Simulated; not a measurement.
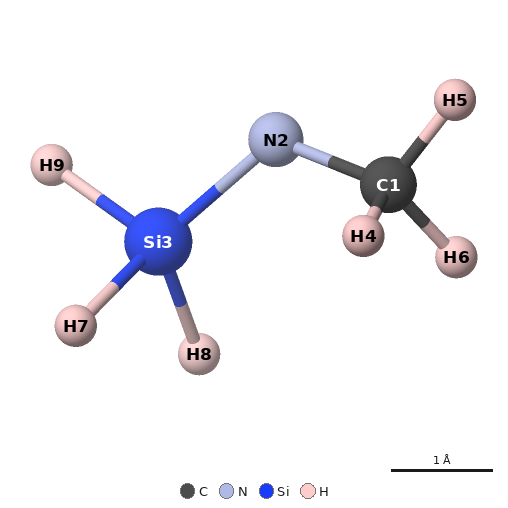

Orthographic view with a scale bar. The species has charge −1 and is a spin singlet. The geometry was computed by an optimisation with PBE0-D4/def2-TZVPD. No frequency run is at hand to confirm it as a minimum.

Give an XYZ file in the frame of the picture: x to the right, y up, z towards the viewer, origin at the mean of the atomic positions.

```xyz
9
CH6NSi
C    1.18   0.38   0.68
N    0.06   0.82  -0.08
Si  -1.10  -0.19  -0.65
H    0.93  -0.13   1.64
H    1.84   1.22   0.97
H    1.85  -0.34   0.15
H   -1.92  -1.02   0.35
H   -0.70  -1.30  -1.63
H   -2.16   0.57  -1.41
```

Timing: the PBE0-D4/def2-TZVPD relaxation behind this (9 atoms in its input) took 23 s of wall time on 2 threads of Arm Neoverse V1. The host was shared with other jobs. The program was a development build.
